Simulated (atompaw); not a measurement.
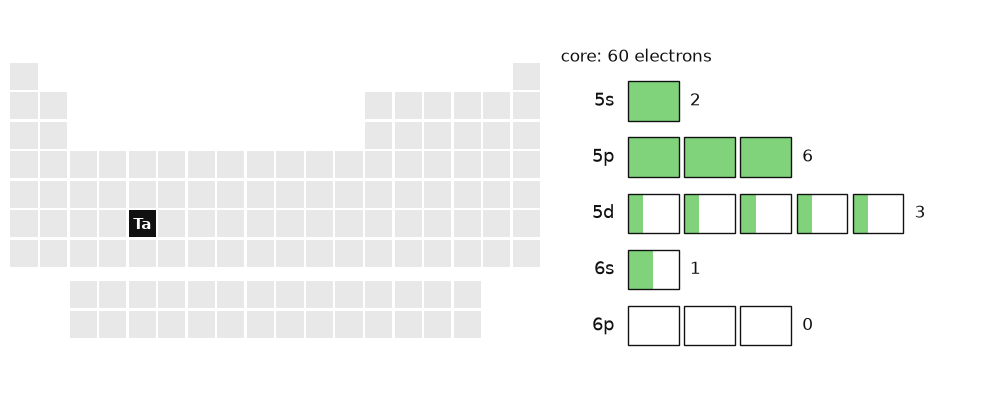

Figure 1. Left, the place of tantalum in the periodic table; right, the valence shells of the reference configuration: a box for each of the 2l + 1 orbitals, shaded by the share of the shell that is filled, with the electron count at the right.

Ta: pseudopotential generation

- system: tantalum (Ta, Z = 73), core [Kr] 4d10 4f14, reference valence 5s2 5p6 5d3 6s1 6p0 (an ion of charge +1), valence charge 13.
- method: PAW (atompaw) potential, LDA (PW92), scalar-relativistic, made with atompaw 4.2.0.5

## Input file
```
Ta 73
LDA-PW scalarrelativistic loggrid 2001 logderivrange -8 5 326
6 6 5 4 0 0
6 0 1
6 1 0
5 2 3
0 0 0
c
c
c
c
v
v
c
c
c
v
v
c
c
v
c
2
2.45 2.10 1.95 1.60
n
n
y
3.27
n
custom polynom2 7 10 vanderbiltortho sinc
bessel
1.55
1.65
1.80
2.45
2.45
2.45
```

The lines that ask for output files, and the closing END, are left off the end of the input.

Hardware: 1 CPU thread, shared host.

Command:
```bash
atompaw < Ta.input > Ta.log
```

## Log
```
 Completed calculations for Ta (AE)

 Exchange-correlation type: LDA, Perdew-Wang correlation

 Radial integration grid is logarithmic
 r0 =   9.3554737E-05 h =   6.8294958E-03   n =      2001 rmax =   8.0000000E+01

 Scalar relativistic calculation

 AEatom converged in  40 iterations
   nz     =  73.00
   delta  =       1.258046846997E-14

 All Electron Orbital energies:
  n  l      occupancy      energy
  1  0      2.0000000E+00 -4.9480808E+03
  2  0      2.0000000E+00 -8.5066065E+02
  3  0      2.0000000E+00 -1.9524628E+02
  4  0      2.0000000E+00 -4.0184877E+01
  5  0      2.0000000E+00 -5.9156867E+00
  6  0      1.0000000E+00 -8.7506514E-01
  2  1      6.0000000E+00 -7.4580188E+02
  3  1      6.0000000E+00 -1.6406397E+02
  4  1      6.0000000E+00 -2.9951453E+01
  5  1      6.0000000E+00 -3.4442626E+00
  6  1      0.0000000E+00 -4.9853763E-01
  3  2      1.0000000E+01 -1.2762011E+02
  4  2      1.0000000E+01 -1.6853269E+01
  5  2      3.0000000E+00 -7.9066352E-01
  4  3      1.4000000E+01 -2.3685742E+00

 Total energy
   Total                    :   -31190.04981514580140

 ---
 Completed calculations for Ta (SC)

 Exchange-correlation type: LDA, Perdew-Wang correlation

 Radial integration grid is logarithmic
 r0 =   9.3554737E-05 h =   6.8294958E-03   n =      2001 rmax =   8.0000000E+01

 Scalar relativistic calculation

 SCatom converged in   5 iterations
   nz     =  73.00
   delta  =       2.246479547464E-15

 Valence Electron Orbital energies:
  n  l      occupancy      energy
   5  0      2.0000000E+00 -5.9156867E+00
   6  0      1.0000000E+00 -8.7506514E-01
   5  1      6.0000000E+00 -3.4442626E+00
   6  1      0.0000000E+00 -4.9853763E-01
   5  2      3.0000000E+00 -7.9066353E-01

 Total energy
   Total                    :   -31190.04981518767818
   Valence                  :     -707.33635397831961

 PAW parameters:
       lmax =            2
         rc =    2.4570141497412199
        irc =         1491
   rc_shape =    2.1142323065446451
    rc_vloc =    1.9612143828759887
    rc_core =    1.6088152474348905
   Vloc: truncated form - Vps(r)=A.sin(qr)/r for r<rc
   Projector type: improved polynomial pseudization + Vanderbilt ortho.
   Sinc^2 compensation charge shape zeroed at   2.1142E+00

 Number of basis functions     6
 No.   n  nodes  l      Energy         Cp coeff         Occ
  1    5    4    0   -0.5915687E+01 -0.1060491E+01  0.2000000E+01
  2    6    5    0   -0.8750651E+00 -0.4118476E+02  0.1000000E+01
  3    5    3    1   -0.3444263E+01 -0.6030018E+00  0.6000000E+01
  4    6    4    1   -0.4985376E+00  0.1108499E+02  0.0000000E+00
  5    5    2    2   -0.7906635E+00  0.7023319E+01  0.3000000E+01
  6  999    3    2    0.3270000E+01 -0.1996983E+01  0.0000000E+00

 Eigenvalues of overlap operator (in the basis of projectors):
    1        3.62035853E-01
    2        5.73287032E-01
    3        1.51018420E+00
    4        1.57444949E+01
    5        2.59143397E+02
    6        2.45617964E+03

 Orbital leakage outside PAW augmentation regions
   orb  is_core?  %out_of_sphere
   1 0    T           0.00
   2 0    T           0.00
   3 0    T           0.00
   4 0    T           0.00
   5 0    F           0.30
   6 0    F          70.77
   2 1    T           0.00
   3 1    T          -0.00
   4 1    T           0.00
   5 1    F           1.90
   6 1    F          89.70
   3 2    T           0.00
   4 2    T           0.00
   5 2    F          28.80
   4 3    T           0.11

 Summary of PAW energies
   Total valence energy     :   -707.33639994076941
   Smooth energy            :     38.32139086255560
   One center               :   -745.65779080332504
   Smooth kinetic           :     30.28242799529298
   Vloc energy              :     14.50677671979211
   Smooth exch-corr         :    -15.98520461052746
   One-center xc            :   -595.40821669372099
```

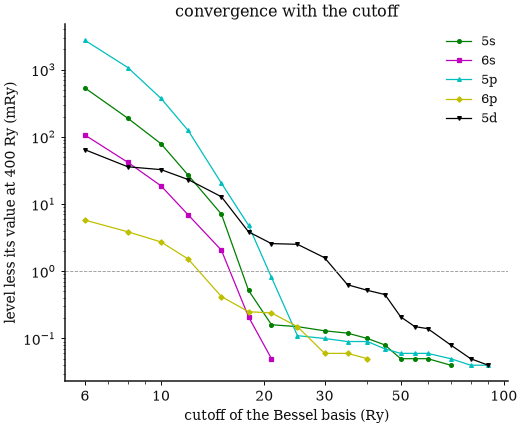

Figure 2. The pseudo-atom Hamiltonian at the reference potential is diagonalised in spherical Bessel functions (20 bohr box) up to the cutoff. Curves: distance of each valence level from its value at 400 Ry.

- Cutoffs for 10 and 1 mRy in the occupation-weighted sum of levels: 25 Ry and 55 Ry, on the ladder of cutoffs that was run.
- Hardest occupied shell: 5d: its level needs 35 Ry to come within 1 mRy, against 21 Ry for 5p.
- Cutoffs from which each level stays within 1 mRy: 5s: 18 Ry; 6s: 18 Ry; 5p: 21 Ry; 6p: 15 Ry; 5d: 35 Ry.

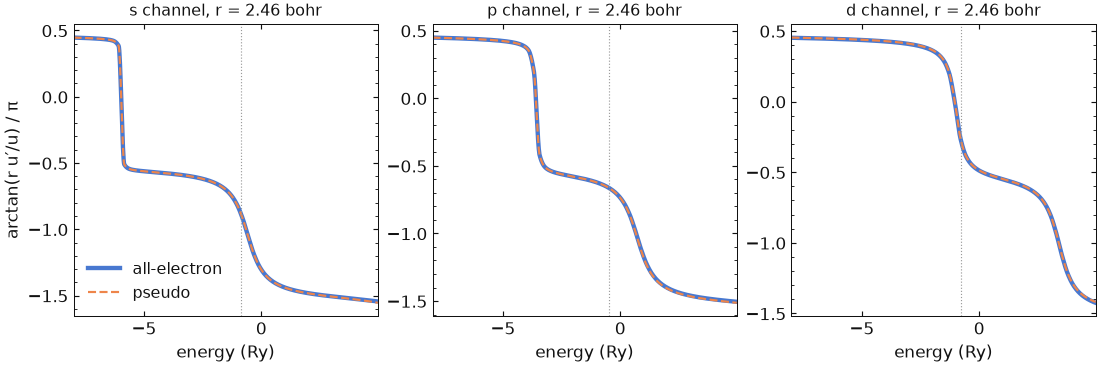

Figure 3. Unwrapped phase arctan(r u′/u) in units of π against energy, all-electron (solid) and pseudo (dashed); the pseudo phase is matched to the all-electron one at the reference energy. Here u = r R(r). A near-vertical step is a level narrower than the spacing of the points behind the curves. The dotted line marks the reference energy of the channel.

- Ghost states: the plot shows none: the two phases stay within 0.04 rad of each other in all channels drawn. The separate test gives: no ghost state below the valence levels in the s, p, d, f channels.
- Range over which the phases agree within 0.05 rad: s: over the whole range drawn; p: over the whole range drawn; d: over the whole range drawn.

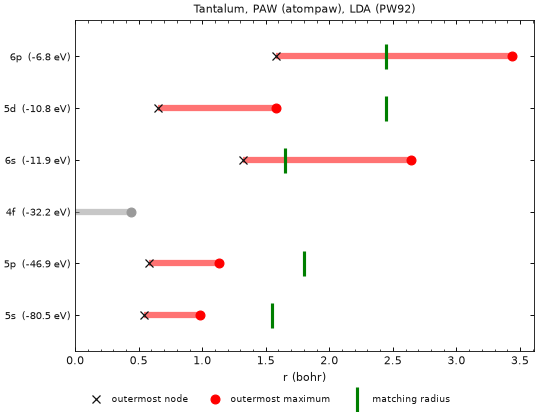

Figure 4. Outer shells of the all-electron reference atom: each bar runs from the outermost node (or the nucleus) to the outermost maximum of u(r); the tick is the radius chosen for the pseudo-wave. Shells without a tick have no pseudo-wave of their own. Levels, nodes and maxima are from ld1.x, scalar-relativistic.

- Radii against the shells: 5s: 1.55 bohr, outside the maximum; 5p: 1.80 bohr, outside the maximum; 6s: 1.65 bohr, between node and maximum; 5d: 2.45 bohr, outside the maximum; 6p: 2.45 bohr, between node and maximum.

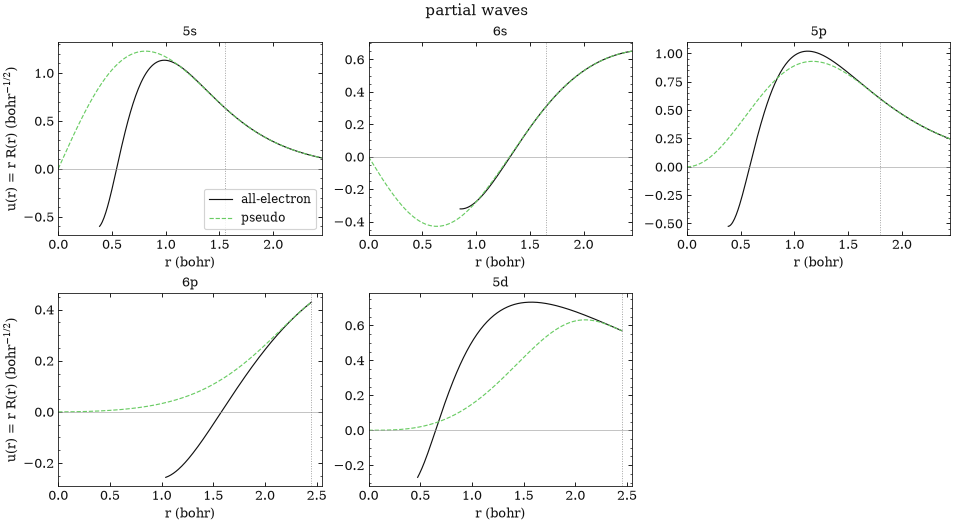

Figure 5. Pseudo-waves (dashed) against the all-electron radial functions (solid). Dotted lines mark the matching radii. The innermost oscillations of some all-electron curves aren't drawn. Pseudo-waves: 5s has no node; 6s has a node at about 1.3 bohr; 5p has no node; 6p has no node; 5d has no node. A node in 6s is allowed, since a lower shell of the same l is also in the valence. 6p has no node although a lower shell of the same l is in the valence; a PAW or ultrasoft set allows that, since orthogonality runs through the overlap operator.

## Key numbers

- outcome: generated
- cutoffs needed: 25 Ry and 55 Ry (the cutoffs, on a coarse ladder, from which the occupation-weighted sum of valence levels, in a spherical-Bessel basis at the reference potential, stays within 10 and 1 mRy of its value at 400 Ry); ghost states and empty shells don't enter this sum
- ghost test: no ghost state below the valence levels in the s, p, d, f channels (spherical-Bessel basis up to 400 Ry, 20 bohr box)
- lowest eigenvalue of the overlap operator S in a Bessel basis (separate test): 0.44 (s channel)
- overlap eigenvalues printed by atompaw (projector basis): 0.362, 0.573, 1.51, 15.7, 259, 2.46e+03
- share of each valence orbital outside the PAW sphere: 5s 0 %, 6s 71 %, 5p 2 %, 6p 90 %, 5d 29 %
- range over which the phases arctan(r u′/u) at the test radius agree within 0.05 rad (a looser test near the poles than one of phase shifts): s: over the whole range computed; p: over the whole range computed; d: over the whole range computed
- valence energy, all-electron and PAW: −707.3364 and −707.3364 Ry
- wall time: 14 s
